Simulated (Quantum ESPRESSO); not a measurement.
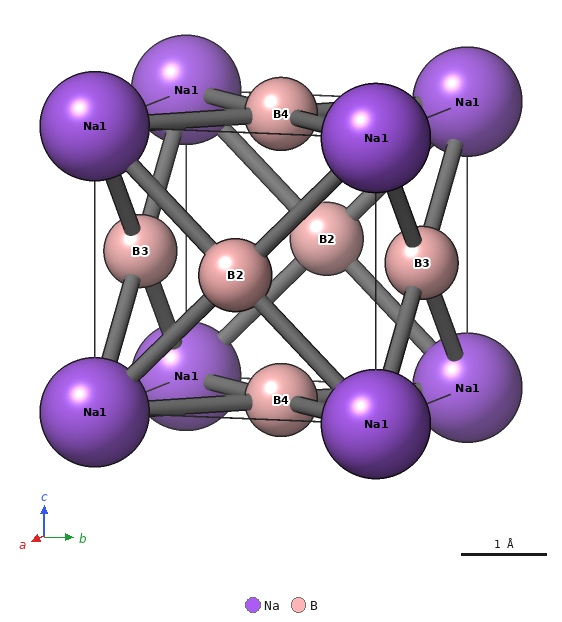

Fig. 1: The input geometry (ball-and-stick view of the cell of the calculation, seen slightly off an axis; atoms are numbered from 1 in the order of the input). An atom can appear more than once, as a periodic image.

# Fields calculation of NaB$_{3}$ (part 1 of 2)

The run: fields calculation of NaB$_{3}$ (P4/mmm, 4 atoms in the cell). Method and program: Kohn-Sham DFT of a periodic cell, PBE with D3(BJ) two-body, GBRV 1.5 LDA, no spin polarisation (Quantum ESPRESSO 7.5).

The structure was made by swapping elements on the sites of another compound; it need not be a known phase.

What the program printed:
```
This program is part of the open-source Quantum ESPRESSO suite
     for quantum simulation of materials; please cite
         "P. Giannozzi et al., J. Phys.:Condens. Matter 21 395502 (2009);
         "P. Giannozzi et al., J. Phys.:Condens. Matter 29 465901 (2017);
         "P. Giannozzi et al., J. Chem. Phys. 152 154105 (2020);
          URL
     in publications or presentations arising from this work. More details at

     IMPORTANT: XC functional enforced from input :
     Exchange-correlation= PBE
                           (   1   4   3   4   0   0   0)
     Any further DFT definition will be discarded
     Please, verify this is what you really want

     Message from routine setup:
     using ibrav=0 with symmetry is DISCOURAGED, use correct ibrav instead

     G-vector sticks info
     --------------------
     sticks:   dense  smooth     PW     G-vecs:    dense   smooth      PW
     Sum        1237     621    193                32043    11351    2015

     Using Slab Decomposition

     bravais-lattice index     =            0
     lattice parameter (alat)  =       6.5809  a.u.
     unit-cell volume          =     278.0309 (a.u.)^3
     number of atoms/cell      =            4
     number of atomic types    =            2
     number of electrons       =        18.00
     number of Kohn-Sham states=           15
     kinetic-energy cutoff     =      45.0000  Ry
     charge density cutoff     =     360.0000  Ry
     scf convergence threshold =      8.0E-10
     mixing beta               =       0.5000
     number of iterations used =            8  plain     mixing
     Exchange-correlation= PBE
                           (   1   4   3   4   0   0   0)

     celldm(1)=   6.580914  celldm(2)=   0.000000  celldm(3)=   0.000000
     celldm(4)=   0.000000  celldm(5)=   0.000000  celldm(6)=   0.000000

     crystal axes: (cart. coord. in units of alat)
               a(1) = (   1.000000   0.000000   0.000000 )
               a(2) = (   0.000000   1.000000   0.000000 )
               a(3) = (   0.000000   0.000000   0.975516 )

     reciprocal axes: (cart. coord. in units 2 pi/alat)
               b(1) = (  1.000000  0.000000  0.000000 )
               b(2) = (  0.000000  1.000000  0.000000 )
               b(3) = (  0.000000  0.000000  1.025099 )

     PseudoPot. # 1 for Na read from file:
     na_lda_v1.5.uspp.F.UPF
     Pseudo is Ultrasoft, Zval =  9.0
     Generated by new atomic code, or converted to UPF format
     Using radial grid of  819 points,  5 beta functions with:
                l(1) =   0
                l(2) =   0
                l(3) =   1
                l(4) =   1
                l(5) =   2
     Q(r) pseudized with  8 coefficients,  rinner =    1.250   1.250   1.250
                                                       1.250   1.250

     PseudoPot. # 2 for B  read from file:
     b_lda_v1.4.uspp.F.UPF
     Pseudo is Ultrasoft + core correction, Zval =  3.0
     Generated by new atomic code, or converted to UPF format
     Using radial grid of  781 points,  4 beta functions with:
                l(1) =   0
                l(2) =   0
                l(3) =   1
                l(4) =   1
     Q(r) pseudized with  8 coefficients,  rinner =    1.100   1.100   1.100

     atomic species   valence    mass     pseudopotential
     Na                9.00    22.98980     Na( 1.00)
     B                 3.00    10.81000     B ( 1.00)

     16 Sym. Ops., with inversion, found

   Cartesian axes

     site n.     atom                  positions (alat units)
         1        Na     tau(   1) = (   0.0000000   0.0000000   0.0000000  )
         2        B      tau(   2) = (   0.0000000   0.5000000   0.4877579  )
         3        B      tau(   3) = (   0.5000000   0.0000000   0.4877579  )
         4        B      tau(   4) = (   0.5000000   0.5000000   0.0000000  )

     --------------------------------------------
     DFT-D3 Dispersion Correction (no 3-body):
     --------------------------------------------
       Reference C6 values for interpolation:

         atom   Coordination number   C6
         B          0.000           214.36
         B          0.971           150.74
         B          1.944           106.23
         B          2.913            62.89
         B          4.586            56.06
         Na         0.000          3216.06
         Na         0.968           372.21

       Values used:

         atom   Coordination number  R0_AB[au]  C6      C8
         Na        16.595            3.504    372.21  48432.19
         B          4.462            3.039     56.06   2233.93
         B          4.462            3.039     56.06   2233.93
         B          4.466            3.039     56.06   2233.93

         Molecular C6 ( Ry / a.u.^6 ) =      1642.53

     number of k points=    75  Marzari-Vanderbilt smearing, width (Ry)=  0.0073
                       cart. coord. in units 2pi/alat
        k(    1) = (   0.0000000   0.0000000   0.0000000), wk =   0.0039062
        k(    2) = (   0.0000000   0.0000000   0.1281373), wk =   0.0078125
        k(    3) = (   0.0000000   0.0000000   0.2562747), wk =   0.0078125
        k(    4) = (   0.0000000   0.0000000   0.3844120), wk =   0.0078125
        k(    5) = (   0.0000000   0.0000000  -0.5125493), wk =   0.0039062
        k(    6) = (   0.0000000   0.1250000   0.0000000), wk =   0.0156250
        k(    7) = (   0.0000000   0.1250000   0.1281373), wk =   0.0312500
        k(    8) = (   0.0000000   0.1250000   0.2562747), wk =   0.0312500
        k(    9) = (   0.0000000   0.1250000   0.3844120), wk =   0.0312500
        k(   10) = (   0.0000000   0.1250000  -0.5125493), wk =   0.0156250
        k(   11) = (   0.0000000   0.2500000   0.0000000), wk =   0.0156250
        k(   12) = (   0.0000000   0.2500000   0.1281373), wk =   0.0312500
        k(   13) = (   0.0000000   0.2500000   0.2562747), wk =   0.0312500
        k(   14) = (   0.0000000   0.2500000   0.3844120), wk =   0.0312500
        k(   15) = (   0.0000000   0.2500000  -0.5125493), wk =   0.0156250
        k(   16) = (   0.0000000   0.3750000   0.0000000), wk =   0.0156250
        k(   17) = (   0.0000000   0.3750000   0.1281373), wk =   0.0312500
        k(   18) = (   0.0000000   0.3750000   0.2562747), wk =   0.0312500
        k(   19) = (   0.0000000   0.3750000   0.3844120), wk =   0.0312500
        k(   20) = (   0.0000000   0.3750000  -0.5125493), wk =   0.0156250
        k(   21) = (   0.0000000  -0.5000000   0.0000000), wk =   0.0078125
        k(   22) = (   0.0000000  -0.5000000   0.1281373), wk =   0.0156250
        k(   23) = (   0.0000000  -0.5000000   0.2562747), wk =   0.0156250
        k(   24) = (   0.0000000  -0.5000000   0.3844120), wk =   0.0156250
        k(   25) = (   0.0000000  -0.5000000  -0.5125493), wk =   0.0078125
        k(   26) = (   0.1250000   0.1250000   0.0000000), wk =   0.0156250
        k(   27) = (   0.1250000   0.1250000   0.1281373), wk =   0.0312500
        k(   28) = (   0.1250000   0.1250000   0.2562747), wk =   0.0312500
        k(   29) = (   0.1250000   0.1250000   0.3844120), wk =   0.0312500
        k(   30) = (   0.1250000   0.1250000  -0.5125493), wk =   0.0156250
        k(   31) = (   0.1250000   0.2500000   0.0000000), wk =   0.0312500
        k(   32) = (   0.1250000   0.2500000   0.1281373), wk =   0.0625000
        k(   33) = (   0.1250000   0.2500000   0.2562747), wk =   0.0625000
        k(   34) = (   0.1250000   0.2500000   0.3844120), wk =   0.0625000
        k(   35) = (   0.1250000   0.2500000  -0.5125493), wk =   0.0312500
        k(   36) = (   0.1250000   0.3750000   0.0000000), wk =   0.0312500
        k(   37) = (   0.1250000   0.3750000   0.1281373), wk =   0.0625000
        k(   38) = (   0.1250000   0.3750000   0.2562747), wk =   0.0625000
        k(   39) = (   0.1250000   0.3750000   0.3844120), wk =   0.0625000
        k(   40) = (   0.1250000   0.3750000  -0.5125493), wk =   0.0312500
        k(   41) = (   0.1250000  -0.5000000   0.0000000), wk =   0.0156250
        k(   42) = (   0.1250000  -0.5000000   0.1281373), wk =   0.0312500
        k(   43) = (   0.1250000  -0.5000000   0.2562747), wk =   0.0312500
        k(   44) = (   0.1250000  -0.5000000   0.3844120), wk =   0.0312500
        k(   45) = (   0.1250000  -0.5000000  -0.5125493), wk =   0.0156250
        k(   46) = (   0.2500000   0.2500000   0.0000000), wk =   0.0156250
        k(   47) = (   0.2500000   0.2500000   0.1281373), wk =   0.0312500
        k(   48) = (   0.2500000   0.2500000   0.2562747), wk =   0.0312500
        k(   49) = (   0.2500000   0.2500000   0.3844120), wk =   0.0312500
        k(   50) = (   0.2500000   0.2500000  -0.5125493), wk =   0.0156250
        k(   51) = (   0.2500000   0.3750000   0.0000000), wk =   0.0312500
        k(   52) = (   0.2500000   0.3750000   0.1281373), wk =   0.0625000
        k(   53) = (   0.2500000   0.3750000   0.2562747), wk =   0.0625000
        k(   54) = (   0.2500000   0.3750000   0.3844120), wk =   0.0625000
        k(   55) = (   0.2500000   0.3750000  -0.5125493), wk =   0.0312500
        k(   56) = (   0.2500000  -0.5000000   0.0000000), wk =   0.0156250
        k(   57) = (   0.2500000  -0.5000000   0.1281373), wk =   0.0312500
        k(   58) = (   0.2500000  -0.5000000   0.2562747), wk =   0.0312500
        k(   59) = (   0.2500000  -0.5000000   0.3844120), wk =   0.0312500
        k(   60) = (   0.2500000  -0.5000000  -0.5125493), wk =   0.0156250
        k(   61) = (   0.3750000   0.3750000   0.0000000), wk =   0.0156250
        k(   62) = (   0.3750000   0.3750000   0.1281373), wk =   0.0312500
        k(   63) = (   0.3750000   0.3750000   0.2562747), wk =   0.0312500
        k(   64) = (   0.3750000   0.3750000   0.3844120), wk =   0.0312500
        k(   65) = (   0.3750000   0.3750000  -0.5125493), wk =   0.0156250
        k(   66) = (   0.3750000  -0.5000000   0.0000000), wk =   0.0156250
        k(   67) = (   0.3750000  -0.5000000   0.1281373), wk =   0.0312500
        k(   68) = (   0.3750000  -0.5000000   0.2562747), wk =   0.0312500
        k(   69) = (   0.3750000  -0.5000000   0.3844120), wk =   0.0312500
        k(   70) = (   0.3750000  -0.5000000  -0.5125493), wk =   0.0156250
        k(   71) = (  -0.5000000  -0.5000000   0.0000000), wk =   0.0039062
        k(   72) = (  -0.5000000  -0.5000000   0.1281373), wk =   0.0078125
        k(   73) = (  -0.5000000  -0.5000000   0.2562747), wk =   0.0078125
        k(   74) = (  -0.5000000  -0.5000000   0.3844120), wk =   0.0078125
        k(   75) = (  -0.5000000  -0.5000000  -0.5125493), wk =   0.0039062

     Dense  grid:    32043 G-vectors     FFT dimensions: (  40,  40,  40)

     Smooth grid:    11351 G-vectors     FFT dimensions: (  30,  30,  27)

     Initial potential from superposition of free atoms

     starting charge      17.9938, renormalised to      18.0000
     Starting wfcs are   17 randomized atomic wfcs

     Self-consistent Calculation

     iteration #  1     ecut=    45.00 Ry     beta= 0.50
     Davidson diagonalization with overlap
     ethr =  1.00E-02,  avg # of iterations =  2.0

     Threshold (ethr) on eigenvalues was too large:
     Diagonalizing with lowered threshold

     Davidson diagonalization with overlap
     ethr =  6.62E-05,  avg # of iterations =  2.6

     total energy              =    -114.26185681 Ry
     estimated scf accuracy    <       0.01105246 Ry

     iteration #  2     ecut=    45.00 Ry     beta= 0.50
     Davidson diagonalization with overlap
     ethr =  6.14E-05,  avg # of iterations =  1.0

     total energy              =    -114.26229676 Ry
     estimated scf accuracy    <       0.00235101 Ry

     iteration #  3     ecut=    45.00 Ry     beta= 0.50
     Davidson diagonalization with overlap
     ethr =  1.31E-05,  avg # of iterations =  1.9

     total energy              =    -114.26242147 Ry
     estimated scf accuracy    <       0.00010797 Ry

     iteration #  4     ecut=    45.00 Ry     beta= 0.50
     Davidson diagonalization with overlap
     ethr =  6.00E-07,  avg # of iterations =  4.7

     total energy              =    -114.26245802 Ry
     estimated scf accuracy    <       0.00002938 Ry

     iteration #  5     ecut=    45.00 Ry     beta= 0.50
     Davidson diagonalization with overlap
     ethr =  1.63E-07,  avg # of iterations =  1.8

     total energy              =    -114.26246244 Ry
     estimated scf accuracy    <       0.00000060 Ry

     iteration #  6     ecut=    45.00 Ry     beta= 0.50
     Davidson diagonalization with overlap
     ethr =  3.31E-09,  avg # of iterations =  3.9

     total energy              =    -114.26246282 Ry
     estimated scf accuracy    <       0.00000006 Ry

     iteration #  7     ecut=    45.00 Ry     beta= 0.50
     Davidson diagonalization with overlap
     ethr =  3.55E-10,  avg # of iterations =  2.2

     total energy              =    -114.26246284 Ry
     estimated scf accuracy    <          6.1E-09 Ry

     iteration #  8     ecut=    45.00 Ry     beta= 0.50
     Davidson diagonalization with overlap
     ethr =  3.41E-11,  avg # of iterations =  2.5

     End of self-consistent calculation

          k = 0.0000 0.0000 0.0000 (  1385 PWs)   bands (ev):

   -43.2632 -15.8028 -15.8028 -15.7981  -4.4234   4.6181   4.6181   4.9563
     5.7883   6.2342  11.3595  11.3595  11.3965  13.9108  14.6702

          k = 0.0000 0.0000 0.1281 (  1381 PWs)   bands (ev):

   -43.2627 -15.8128 -15.8009 -15.8009  -4.2468   3.5318   4.7592   4.7592
     5.9161   7.4869  10.9888  11.0609  11.0609  14.1186  14.2843

          k = 0.0000 0.0000 0.2563 (  1410 PWs)   bands (ev):

   -43.2614 -15.8482 -15.7963 -15.7963  -3.7281   1.6825   5.1647   5.1647
     6.2943   8.8694  10.0334  10.1872  10.1872  13.5372  13.7815

          k = 0.0000 0.0000 0.3844 (  1414 PWs)   bands (ev):

   -43.2602 -15.8832 -15.7917 -15.7917  -2.9146   0.0257   5.7425   5.7425
     6.8974   8.9482   9.1062   9.1062   9.9526  12.6880  13.5598

          k = 0.0000 0.0000-0.5125 (  1406 PWs)   bands (ev):

   -43.2596 -15.8975 -15.7898 -15.7898  -2.2033  -0.9715   6.1072   6.1072
     7.4551   8.2109   8.5376   8.5376  10.5210  12.1622  13.5067

          k = 0.0000 0.1250 0.0000 (  1394 PWs)   bands (ev):

   -43.2628 -15.8153 -15.8013 -15.7966  -4.2560   3.2210   4.7483   5.0869
     6.2065   7.2495  10.9846  11.0012  11.0941  14.0334  14.4006

          k = 0.0000 0.1250 0.1281 (  1403 PWs)   bands (ev):

   -43.2623 -15.8137 -15.8107 -15.7994  -4.0810   3.2907   3.7769   4.8915
     6.7324   8.1049  10.0660  10.7964  11.3571  13.6189  13.9389

          k = 0.0000 0.1250 0.2563 (  1400 PWs)   bands (ev):

   -43.2610 -15.8463 -15.8082 -15.7948  -3.5672   1.8168   3.8289   5.3038
     7.1617   8.7521   9.4836  10.1038  11.0068  13.1026  13.2817

          k = 0.0000 0.1250 0.3844 (  1416 PWs)   bands (ev):

   -43.2598 -15.8809 -15.8033 -15.7903  -2.7618   0.1748   4.4439   5.8957
     7.2924   7.9087   9.1137  10.2116  10.5852  12.8185  12.9844

          k = 0.0000 0.1250-0.5125 (  1426 PWs)   bands (ev):

   -43.2592 -15.8951 -15.8013 -15.7884  -2.0624  -0.8101   4.8820   6.2759
     6.7046   8.2175   8.5557   9.6960  11.1232  12.6114  12.9173

          k = 0.0000 0.2500 0.0000 (  1406 PWs)   bands (ev):

   -43.2619 -15.8453 -15.7976 -15.7929  -3.7651   1.4409   5.1203   5.4600
     6.5742   8.7562  10.0666  10.1029  10.2573  13.4971  13.9581

          k = 0.0000 0.2500 0.1281 (  1408 PWs)   bands (ev):

   -43.2614 -15.8430 -15.8072 -15.7957  -3.5951   1.5875   4.1016   5.2704
     7.2786   8.8128   9.4909  10.0134  11.0156  13.1537  13.4783

          k = 0.0000 0.2500 0.2563 (  1410 PWs)   bands (ev):

   -43.2601 -15.8424 -15.8363 -15.7914  -3.0954   1.9267   2.3752   5.7049
     7.1240   7.9973   9.7506  10.8079  11.4020  12.4128  12.4813

          k = 0.0000 0.2500 0.3844 (  1411 PWs)   bands (ev):

   -43.2588 -15.8755 -15.8313 -15.7870  -2.3128   0.6053   2.7230   5.7728
     6.3427   8.5269   9.1057  10.8460  11.7518  11.8008  12.6578

          k = 0.0000 0.2500-0.5125 (  1416 PWs)   bands (ev):

   -43.2583 -15.8894 -15.8290 -15.7852  -1.6443  -0.3457   3.1890   5.0471
     6.7786   8.6005   8.8887  10.4549  11.5860  11.8475  13.5664

          k = 0.0000 0.3750 0.0000 (  1426 PWs)   bands (ev):

   -43.2610 -15.8750 -15.7938 -15.7893  -3.0010  -0.1342   5.6411   5.9833
     7.1355   9.0166   9.0957   9.2624   9.9736  12.6625  13.7494

          k = 0.0000 0.3750 0.1281 (  1419 PWs)   bands (ev):

   -43.2604 -15.8723 -15.8032 -15.7921  -2.8393   0.0254   4.6694   5.8053
     7.4398   8.0056   9.0314  10.2723  10.7204  12.8715  13.2786

          k = 0.0000 0.3750 0.2563 (  1415 PWs)   bands (ev):

   -43.2592 -15.8658 -15.8367 -15.7879  -2.3630   0.4881   2.8739   5.8554
     6.2857   8.5262   9.0490  10.8221  11.9135  12.0084  12.6729

          k = 0.0000 0.3750 0.3844 (  1412 PWs)   bands (ev):

   -43.2579 -15.8701 -15.8590 -15.7836  -1.6154   1.1037   1.3515   4.3859
     7.0210   8.9468   9.0884  10.6151  11.0621  11.5333  13.8258

          k = 0.0000 0.3750-0.5125 (  1414 PWs)   bands (ev):

   -43.2574 -15.8836 -15.8564 -15.7819  -0.9828   0.3310   1.6988   3.6216
     7.6028   8.6470   9.4373  10.0960  10.8727  11.3871  14.7291

          k = 0.0000-0.5000 0.0000 (  1430 PWs)   bands (ev):

   -43.2606 -15.8871 -15.7923 -15.7878  -2.3582  -1.0512   5.9579   6.3034
     7.6300   8.4369   8.4947   8.7536  10.6196  12.1075  13.6944

          k = 0.0000-0.5000 0.1281 (  1420 PWs)   bands (ev):

   -43.2600 -15.8843 -15.8016 -15.7906  -2.2084  -0.8793   5.0590   6.1365
     6.9144   8.2712   8.5163   9.8159  11.3404  12.6317  13.2338

          k = 0.0000-0.5000 0.2563 (  1418 PWs)   bands (ev):

   -43.2588 -15.8775 -15.8348 -15.7864  -1.7626  -0.3835   3.2899   5.1924
     6.6688   8.5699   8.8579  10.4690  11.7901  12.0498  13.7272

          k = 0.0000-0.5000 0.3844 (  1416 PWs)   bands (ev):

   -43.2575 -15.8706 -15.8677 -15.7823  -1.0506   0.3475   1.7100   3.6856
     7.5427   8.6260   9.4099  10.1929  10.8545  11.4656  14.7655

          k = 0.0000-0.5000-0.5125 (  1424 PWs)   bands (ev):

   -43.2570 -15.8813 -15.8678 -15.7806  -0.4304   0.7922   0.8629   2.9069
     8.6500   8.6669   8.8051   9.7668  10.9991  11.0210  15.1344

          k = 0.1250 0.1250 0.0000 (  1404 PWs)   bands (ev):

   -43.2624 -15.8147 -15.8126 -15.7951  -4.0902   3.1548   3.6146   5.2196
     7.0890   7.7647   9.9536  10.8742  11.4029  13.7323  14.0045

          k = 0.1250 0.1250 0.1281 (  1408 PWs)   bands (ev):

   -43.2619 -15.8132 -15.8107 -15.8090  -3.9169   3.2962   3.5120   4.1677
     7.8869   8.2992   9.8060   9.8994  11.7896  12.7535  14.4495
```

The Quantum ESPRESSO run behind this (4 atoms in its input) took 19 s of wall time on one thread of Intel Xeon Platinum 8488C (Sapphire Rapids). The host was shared with other jobs, which can slow a run.
